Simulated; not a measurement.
## Run report: CH3Cl3Sn, geometry relaxation

CH3Cl3Sn, computed with RKS PBE0-D4/def2-TZVPP.

Figures and captions count atoms from 1; the log counts them from 0 in places.

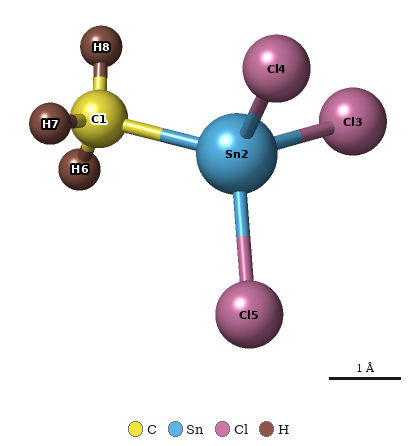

Fig. 1: The input geometry (ball-and-stick view, seen at a tilt; atoms are numbered from 1 in the order of the input). Sticks mark near contacts.

## The input
```yaml
crystal:
  periodic: [false, false, false]
  atoms:
    - { symbol: C, position_ang: [-2.39515298, -0.35040607, 0.08558485] }
    - { symbol: Sn, position_ang: [-0.2703798, -0.03646914, 0.01010819] }
    - { symbol: Cl, position_ang: [0.75512213, -1.38261503, -1.63325274] }
    - { symbol: Cl, position_ang: [0.26312428, 2.20526299, -0.49534792] }
    - { symbol: Cl, position_ang: [0.75962367, -0.54928547, 2.06942756] }
    - { symbol: H, position_ang: [-2.58146921, -1.3584633, 0.49927199] }
    - { symbol: H, position_ang: [-2.83005575, 0.42961392, 0.73713811] }
    - { symbol: H, position_ang: [-2.78839233, -0.2677079, -0.94423003] }
basis:
  gaussian: { orbitals: def2-TZVPP }
hamiltonian:
  xc: pbe0
  dispersion: d4
relax:
  f_tol: 0.002
  max_steps: 150
```

Launch command:
```bash
dft run input.yaml --threads 4 --pin off --max-ram 10240MiB --backend cpu --events-out ev --progress --plain --runs-dir out
```

## Output
```
The last accepted step is kept in [file] (removed where the run ends without a failure and the disk answers)
Engine: dft, x86_64-unknown-linux-gnu
Functional definition: PBE0
  parameter a = 0.25
  parameter kappa = 0.804
  parameter beta = 0.06672455060314922
  exchange = (1 - a)*pbe_x(kappa = kappa, mu = beta*pi^2/3) + a*exact_x
  correlation = pbe_c(beta = beta)
1793 factors; their error is unknown
mean field evaluation 1: about -44471.4162 eV, gradient 5.1e1 eV
mean field evaluation 2: about -44467.3066 eV, gradient 6.2e1 eV
mean field evaluation 4: about -44477.4383 eV, gradient 2.3e0 eV
mean field evaluation 8: about -44477.4504 eV, gradient 5.5e-2 eV
mean field evaluation 16: about -44477.6128 eV, gradient 1.9e-5 eV
mean field -44477.61281891 eV, -1634.5221230863 hartree, gradient 1.9e-5 eV, S^2 0.000000; 0 other end points of the search recorded, 0 dependent functions left out
the calculation of the forces begins
reference -44477.61285367 eV, -1634.5221243635 hartree; 41, 41 occupied and 208, 208 virtual orbitals, 1793 factors
relax step   1: F+E_penalty+E_count = -44477.84182870 eV  Δ(F+E_penalty+E_count) = +0.000e0 eV  max|allowed force component| = 6.932e-1 eV/Å  Δτ_max = 0.0000 Å  (26 SCF iters, accepted)
these checks for a lower state are left out or cut short: starts, cluster_reference, orbital_swaps, neighbouring_geometries, increment
1793 factors; their error is unknown
mean field -44477.67755748 eV, -1634.5245021846 hartree, gradient 1.9e-5 eV, S^2 0.000000; 0 other end points of the search recorded, 0 dependent functions left out
[... from here on the field's lines of each further geometry are left out, up to the last ...]
relax step   2: F+E_penalty+E_count = -44477.91351883 eV  Δ(F+E_penalty+E_count) = -7.169e-2 eV  max|allowed force component| = 2.805e-1 eV/Å  Δτ_max = 0.0765 Å  (29 SCF iters, accepted)
relax step   3: F+E_penalty+E_count = -44477.92320378 eV  Δ(F+E_penalty+E_count) = -9.685e-3 eV  max|allowed force component| = 2.752e-2 eV/Å  Δτ_max = 0.0218 Å  (30 SCF iters, accepted)
relax step   4: F+E_penalty+E_count = -44477.92346924 eV  Δ(F+E_penalty+E_count) = -2.655e-4 eV  max|allowed force component| = 3.186e-2 eV/Å  Δτ_max = 0.0242 Å  (30 SCF iters, accepted)
relax step   5: F+E_penalty+E_count = -44477.92348476 eV  Δ(F+E_penalty+E_count) = -1.552e-5 eV  max|allowed force component| = 4.451e-2 eV/Å  Δτ_max = 0.0386 Å  (29 SCF iters, accepted)
relax step   6: F+E_penalty+E_count = -44477.92369426 eV  Δ(F+E_penalty+E_count) = -2.095e-4 eV  max|allowed force component| = 5.658e-2 eV/Å  Δτ_max = 0.0319 Å  (29 SCF iters, accepted)
relax step   7: F+E_penalty+E_count = -44477.92383008 eV  Δ(F+E_penalty+E_count) = -1.358e-4 eV  max|allowed force component| = 2.194e-2 eV/Å  Δτ_max = 0.0067 Å  (31 SCF iters, accepted)
relax step   8: F+E_penalty+E_count = -44477.92388127 eV  Δ(F+E_penalty+E_count) = -5.120e-5 eV  max|allowed force component| = 8.054e-4 eV/Å  Δτ_max = 0.0079 Å  (31 SCF iters, accepted)
relax step   9: F+E_penalty+E_count = -44477.92391343 eV  Δ(F+E_penalty+E_count) = -3.215e-5 eV  max|allowed force component| = 1.008e-2 eV/Å  Δτ_max = 0.0164 Å  (30 SCF iters, accepted)
relax step  10: F+E_penalty+E_count = -44477.92392541 eV  Δ(F+E_penalty+E_count) = -1.198e-5 eV  max|allowed force component| = 9.328e-3 eV/Å  Δτ_max = 0.0175 Å  (30 SCF iters, accepted)
relax step  11: F+E_penalty+E_count = -44477.92393040 eV  Δ(F+E_penalty+E_count) = -4.994e-6 eV  max|allowed force component| = 6.979e-3 eV/Å  Δτ_max = 0.0009 Å  (32 SCF iters, accepted)
relax step  12: F+E_penalty+E_count = -44477.92393270 eV  Δ(F+E_penalty+E_count) = -2.295e-6 eV  max|allowed force component| = 8.367e-5 eV/Å  Δτ_max = 0.0007 Å  (32 SCF iters, accepted)
the calculation of the forces begins
reference -44477.68973442 eV, -1634.5249496791 hartree; 41, 41 occupied and 208, 208 virtual orbitals, 1793 factors
relax step  13: F+E_penalty+E_count = -44477.92393297 eV  Δ(F+E_penalty+E_count) = -2.716e-7 eV  max|allowed force component| = 2.977e-4 eV/Å  Δτ_max = 0.0028 Å  (31 SCF iters, accepted)
```

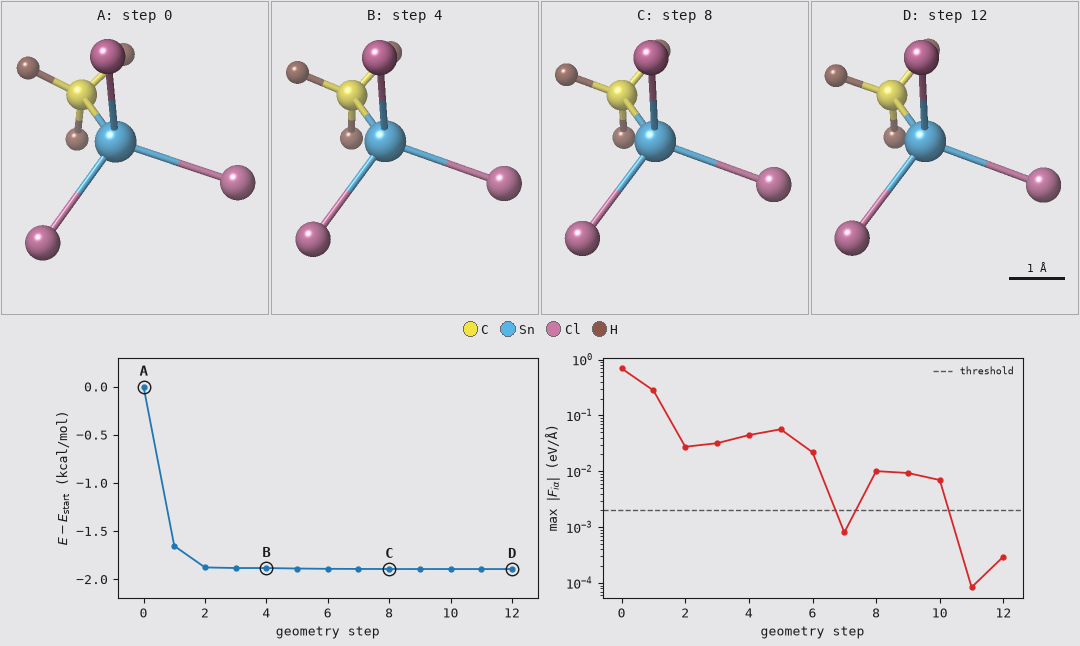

Fig. 2: Frames of the relaxation (ball-and-stick view, seen at an oblique angle) above the curves, on which the letters mark them (the first geometry is step 0 here and step 1 in the log).

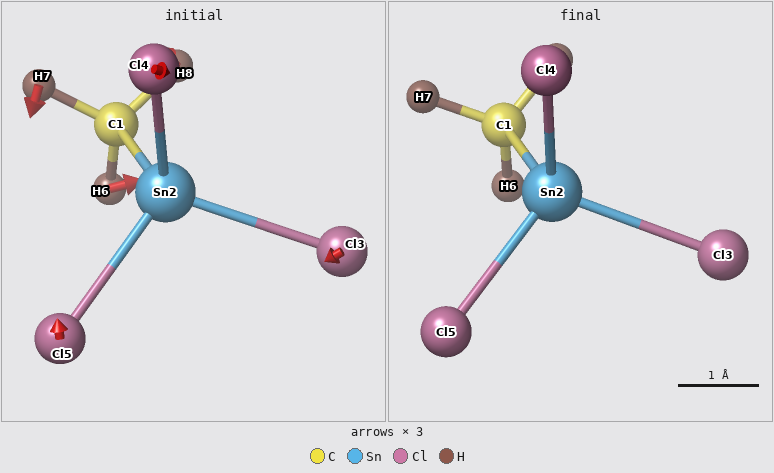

Fig. 3: Before (left) and after (right) the relaxation, at one scale (ball-and-stick view, seen at an oblique angle). The red arrows give the displacements, magnified 3 times. The largest moves after the best rigid fit, 0.15 Å, are those of H6, H7 and H8. By element the largest moves are H 0.15 Å, Cl 0.09 Å, C 0.02 Å, Sn 0.02 Å. Among the contacts that change: Sn2–Cl3 2.359 → 2.309 Å, C1–Sn2 2.149 → 2.113 Å, C1–H6 1.105 → 1.088 Å. After 12 geometry steps the energy has fallen by 1.89 kcal/mol. The largest force component goes from 0.69 to 0.0003 eV/Å. (Atoms are counted from 1 in the order of the input.)

```
1793 factors; their error is unknown
mean field -44477.68969987 eV, -1634.5249484093 hartree, gradient 1.8e-5 eV, S^2 0.000000; 1 other end points of the search recorded, 0 dependent functions left out
the calculation of the forces begins
reference -44477.68973442 eV, -1634.5249496791 hartree; 41, 41 occupied and 208, 208 virtual orbitals, 1793 factors
Total energy: -44477.92396752 eV, -1634.5335575866 hartree
Atom 0 at    -2.374078    -0.346209     0.084475 Å, force    -0.000100    -0.000016    -0.000008 eV/Å
Atom 1 at    -0.285283    -0.038483     0.011282 Å, force    -0.000298     0.000175    -0.000061 eV/Å
Atom 2 at     0.737950    -1.401355    -1.546805 Å, force     0.000084    -0.000071     0.000182 eV/Å
Atom 3 at     0.251595     2.135842    -0.550960 Å, force     0.000017     0.000032     0.000006 eV/Å
Atom 4 at     0.726444    -0.470720     2.041459 Å, force     0.000088    -0.000133    -0.000135 eV/Å
Atom 5 at    -2.560280    -1.384004     0.353016 Å, force     0.000073     0.000103    -0.000019 eV/Å
Atom 6 at    -2.794679     0.321784     0.833263 Å, force     0.000056    -0.000064    -0.000048 eV/Å
Atom 7 at    -2.789249    -0.126924    -0.897030 Å, force     0.000080    -0.000025     0.000082 eV/Å
Dipole moment:    -0.696290    -0.102677     0.024413 e Å
```

## Trajectory as extended XYZ (Å, eV, eV/Å), 13 frames, from step=1 to step=13
```
8
Properties=species:S:1:pos:R:3:forces:R:3 step=1 energy=-44477.84183
C    -2.3952   -0.3504    0.0856   -0.0544   0.0050  -0.0008
Sn   -0.2704   -0.0365    0.0101    0.2475   0.0286  -0.0045
Cl    0.7551   -1.3826   -1.6333   -0.2945   0.4195   0.5072
Cl    0.2631    2.2053   -0.4953   -0.1441  -0.6932   0.1550
Cl    0.7596   -0.5493    2.0694   -0.2948   0.1639  -0.6367
H    -2.5815   -1.3585    0.4993    0.1099   0.5321  -0.2212
H    -2.8301    0.4296    0.7371    0.2256  -0.4139  -0.3425
H    -2.7884   -0.2677   -0.9442    0.2049  -0.0420   0.5436
8
Properties=species:S:1:pos:R:3:forces:R:3 step=2 energy=-44477.91352
C    -2.3735   -0.3444    0.0839   -0.1220  -0.0311   0.0103
Sn   -0.2914   -0.0409    0.0116   -0.1483  -0.0073   0.0017
Cl    0.7240   -1.3430   -1.5784    0.1142  -0.1699  -0.1991
Cl    0.2472    2.1316   -0.4824    0.0608   0.2805  -0.0650
Cl    0.7287   -0.5297    2.0055    0.1140  -0.0642   0.2522
H    -2.5501   -1.3447    0.4857   -0.0483   0.1482  -0.0652
H    -2.8068    0.4188    0.7346    0.0199  -0.1342  -0.0996
H    -2.7657   -0.2577   -0.9320    0.0096  -0.0219   0.1645
8
Properties=species:S:1:pos:R:3:forces:R:3 step=3 energy=-44477.92320
C    -2.3741   -0.3473    0.0848   -0.0176   0.0032  -0.0011
Sn   -0.2843   -0.0377    0.0108   -0.0275  -0.0131   0.0044
Cl    0.7313   -1.3557   -1.5893    0.0048  -0.0060  -0.0074
Cl    0.2531    2.1510   -0.4903   -0.0013   0.0046  -0.0024
Cl    0.7353   -0.5298    2.0226    0.0051   0.0002   0.0099
H    -2.5663   -1.3445    0.4773    0.0215   0.0202  -0.0104
H    -2.8104    0.4074    0.7367    0.0072  -0.0118  -0.0083
H    -2.7721   -0.2534   -0.9240    0.0078   0.0025   0.0155
8
Properties=species:S:1:pos:R:3:forces:R:3 step=4 energy=-44477.92347
C    -2.3741   -0.3462    0.0845   -0.0252  -0.0052   0.0020
Sn   -0.2866   -0.0394    0.0115    0.0319   0.0099  -0.0034
Cl    0.7329   -1.3641   -1.5821   -0.0046  -0.0001   0.0040
Cl    0.2519    2.1473   -0.5012   -0.0040  -0.0057   0.0005
Cl    0.7344   -0.5189    2.0266   -0.0044   0.0001  -0.0023
H    -2.5626   -1.3519    0.4547    0.0016   0.0013  -0.0029
H    -2.8081    0.3929    0.7548    0.0025  -0.0021   0.0013
H    -2.7755   -0.2297   -0.9202    0.0023   0.0018   0.0008
8
Properties=species:S:1:pos:R:3:forces:R:3 step=5 energy=-44477.92348
C    -2.3701   -0.3447    0.0840   -0.0445  -0.0081   0.0049
Sn   -0.2842   -0.0378    0.0111    0.0252   0.0078  -0.0029
Cl    0.7284   -1.3829   -1.5700    0.0056   0.0111   0.0062
Cl    0.2433    2.1474   -0.5193    0.0113  -0.0135   0.0019
Cl    0.7259   -0.5060    2.0345    0.0061   0.0071  -0.0082
H    -2.5544   -1.3638    0.4189   -0.0098   0.0123  -0.0062
H    -2.8001    0.3698    0.7836    0.0044  -0.0143  -0.0104
H    -2.7765   -0.1921   -0.9141    0.0016  -0.0025   0.0147
8
Properties=species:S:1:pos:R:3:forces:R:3 step=6 energy=-44477.92369
C    -2.3742   -0.3461    0.0845   -0.0566  -0.0052   0.0047
Sn   -0.2875   -0.0378    0.0112    0.0507   0.0096  -0.0038
Cl    0.7347   -1.3886   -1.5592   -0.0068   0.0057   0.0068
Cl    0.2537    2.1409   -0.5334   -0.0062  -0.0126   0.0028
Cl    0.7283   -0.4883    2.0361   -0.0059   0.0021  -0.0066
H    -2.5579   -1.3756    0.3901   -0.0020   0.0477  -0.0155
H    -2.8003    0.3487    0.8075    0.0153  -0.0375  -0.0361
H    -2.7843   -0.1634   -0.9081    0.0115  -0.0099   0.0476
8
Properties=species:S:1:pos:R:3:forces:R:3 step=7 energy=-44477.92383
C    -2.3740   -0.3463    0.0845   -0.0219  -0.0033   0.0024
Sn   -0.2859   -0.0389    0.0116    0.0167   0.0071  -0.0030
Cl    0.7346   -1.3855   -1.5628   -0.0022   0.0005   0.0057
Cl    0.2531    2.1404   -0.5304   -0.0027  -0.0035   0.0008
Cl    0.7288   -0.4898    2.0365   -0.0022  -0.0011  -0.0045
H    -2.5600   -1.3727    0.3957   -0.0003   0.0161  -0.0061
H    -2.8007    0.3523    0.8021    0.0069  -0.0131  -0.0115
H    -2.7835   -0.1695   -0.9085    0.0057  -0.0026   0.0162
8
Properties=species:S:1:pos:R:3:forces:R:3 step=8 energy=-44477.92388
C    -2.3741   -0.3462    0.0845   -0.0005   0.0000   0.0001
Sn   -0.2853   -0.0384    0.0113    0.0000   0.0000  -0.0001
Cl    0.7356   -1.3889   -1.5590    0.0002  -0.0004   0.0003
Cl    0.2518    2.1402   -0.5340   -0.0001   0.0001  -0.0004
Cl    0.7287   -0.4874    2.0366    0.0000   0.0002   0.0001
H    -2.5604   -1.3742    0.3882    0.0001  -0.0001  -0.0008
H    -2.7994    0.3469    0.8073    0.0003  -0.0005   0.0005
H    -2.7845   -0.1620   -0.9062    0.0000   0.0007   0.0002
8
Properties=species:S:1:pos:R:3:forces:R:3 step=9 energy=-44477.92391
C    -2.3740   -0.3463    0.0845    0.0049   0.0006  -0.0009
Sn   -0.2848   -0.0385    0.0113   -0.0101  -0.0013   0.0007
Cl    0.7363   -1.3944   -1.5541    0.0021  -0.0015  -0.0002
Cl    0.2515    2.1381   -0.5416    0.0013   0.0024  -0.0007
Cl    0.7271   -0.4797    2.0393    0.0019  -0.0006   0.0005
H    -2.5603   -1.3789    0.3726    0.0002   0.0011  -0.0006
H    -2.7969    0.3359    0.8191   -0.0003  -0.0010  -0.0004
H    -2.7864   -0.1463   -0.9023    0.0000   0.0002   0.0016
8
Properties=species:S:1:pos:R:3:forces:R:3 step=10 energy=-44477.92393
C    -2.3744   -0.3461    0.0844    0.0016  -0.0005  -0.0009
Sn   -0.2851   -0.0383    0.0112   -0.0087  -0.0030   0.0014
Cl    0.7383   -1.4007   -1.5471    0.0008  -0.0007  -0.0022
Cl    0.2510    2.1364   -0.5496    0.0013   0.0024  -0.0008
Cl    0.7270   -0.4725    2.0406    0.0005   0.0005   0.0018
H    -2.5603   -1.3835    0.3558    0.0003   0.0091  -0.0022
H    -2.7950    0.3242    0.8315    0.0019  -0.0060  -0.0064
H    -2.7890   -0.1294   -0.8982    0.0024  -0.0018   0.0093
8
Properties=species:S:1:pos:R:3:forces:R:3 step=11 energy=-44477.92393
C    -2.3744   -0.3462    0.0845    0.0043   0.0004  -0.0010
Sn   -0.2852   -0.0385    0.0112   -0.0070  -0.0016   0.0008
Cl    0.7380   -1.4001   -1.5478    0.0007  -0.0013  -0.0014
Cl    0.2516    2.1361   -0.5493    0.0005   0.0023  -0.0007
Cl    0.7268   -0.4723    2.0408    0.0006  -0.0003   0.0015
H    -2.5605   -1.3833    0.3564    0.0002   0.0032  -0.0007
H    -2.7951    0.3243    0.8310    0.0001  -0.0021  -0.0021
H    -2.7889   -0.1301   -0.8981    0.0005  -0.0006   0.0035
8
Properties=species:S:1:pos:R:3:forces:R:3 step=12 energy=-44477.92393
C    -2.3741   -0.3462    0.0845    0.0001   0.0000   0.0000
Sn   -0.2853   -0.0384    0.0113    0.0000   0.0000   0.0000
Cl    0.7378   -1.4004   -1.5476   -0.0001   0.0000   0.0001
Cl    0.2516    2.1362   -0.5497    0.0000  -0.0001   0.0000
Cl    0.7267   -0.4721    2.0410   -0.0001   0.0000  -0.0001
H    -2.5603   -1.3833    0.3557    0.0000   0.0000   0.0000
H    -2.7951    0.3238    0.8313    0.0000  -0.0001   0.0000
H    -2.7889   -0.1296   -0.8978    0.0000   0.0001   0.0000
8
Properties=species:S:1:pos:R:3:forces:R:3 step=13 energy=-44477.92393
C    -2.3741   -0.3462    0.0845   -0.0001   0.0000   0.0000
Sn   -0.2853   -0.0385    0.0113   -0.0003   0.0002  -0.0001
Cl    0.7379   -1.4014   -1.5468    0.0001  -0.0001   0.0002
Cl    0.2516    2.1358   -0.5510    0.0000   0.0000   0.0000
Cl    0.7264   -0.4707    2.0415    0.0001  -0.0001  -0.0001
H    -2.5603   -1.3840    0.3530    0.0001   0.0001   0.0000
H    -2.7947    0.3218    0.8333    0.0001  -0.0001   0.0000
H    -2.7892   -0.1269   -0.8970    0.0001   0.0000   0.0001
```

## Results in brief

- outcome: converged
- total energy: −44477.9240 eV
- mean-field energy: −44477.6897 eV
- SCF solution under orbital rotations: stable
- largest force (length of the vector) at the end: under 0.001 eV/Å
- hardware: 4 threads of Intel Xeon @ 2.70GHz, 189 GiB of memory available, shared host
- wall time: 1.9 min (CPU time 6.6 min)
- peak memory: 0.94 GiB
